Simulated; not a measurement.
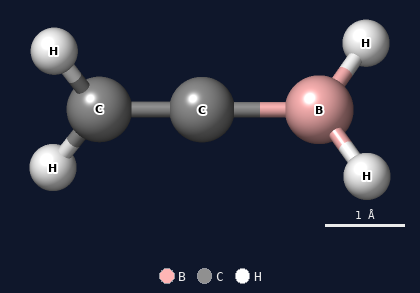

*The structure as given in the input (ball-and-stick view, seen at a tilt).*

Bond lengths as drawn: B–C 1.49 Å, B–H 1.21 Å, C–C 1.30 Å and C–H 1.10 Å.

## C$_{2}$H$_{4}$B: single-point calculation

- system: C$_{2}$H$_{4}$B, multiplicity 2
- method: PBE/def2-TZVP, UKS

The geometry was optimised with B3LYP/def2-SVP.

The input
```yaml
crystal:
  periodic: [false, false, false]
  atoms:
    - {symbol: B, position_ang: [-0.672443, 0.943264, -0.860800]}
    - {symbol: C, position_ang: [-0.081311, -0.202116, -0.113583]}
    - {symbol: C, position_ang: [0.436339, -1.205151, 0.540963]}
    - {symbol: H, position_ang: [-0.910389, 0.834434, -2.039172]}
    - {symbol: H, position_ang: [-0.911704, 1.977326, -0.285917]}
    - {symbol: H, position_ang: [-0.155217, -2.094255, 0.805941]}
    - {symbol: H, position_ang: [1.489424, -1.210102, 0.859568]}
basis:
  gaussian: {orbitals: def2-TZVP}
magnetization: {spin_polarized: true, initial_magnetization: 1}
hamiltonian: {xc: {name: PBE}}
```

Machine: 1 thread of Arm Neoverse V2, 24 GiB of memory available, shared host.

Launched with:
```bash
dft run in.yaml --threads 1 --pin off --max-ram 3480MiB --events-out events.jsonl --progress --plain --runs-dir runs
```

Log
```
Functional definition: PBE
  name "PBE"
  parameter kappa = 0.804
  parameter beta = 0.06672455060314922
  exchange = pbe_x(kappa = kappa, mu = beta*pi^2/3)
  correlation = pbe_c(beta = beta)
705 factors; their error is unknown
mean field evaluation 1: about -2802.8427 eV, gradient 3.5e1 eV
mean field evaluation 2: about -2796.4495 eV, gradient 4.7e1 eV
mean field evaluation 4: about -2809.3805 eV, gradient 3.1e0 eV
mean field evaluation 8: about -2809.4282 eV, gradient 2.7e-1 eV
mean field evaluation 16: about -2809.4285 eV, gradient 1.3e-4 eV
mean field -2809.42849072 eV, -103.2445927349 hartree, gradient 2.5e-5 eV, S^2 0.753999; 0 other end points of the search recorded, 0 dependent functions left out
reference -2809.42853078 eV, -103.2445942069 hartree; 11, 10 occupied and 106, 107 virtual orbitals, 705 factors
Total energy: -2809.42853078 eV, -103.2445942069 hartree
```

Key numbers

- outcome: converged
- total energy: −103.244594 hartree
- basis functions: 117
- ⟨S²⟩: 0.754
- SCF solution under orbital rotations: stable
- wall time: 2.5 s
- peak memory: 0.17 GiB
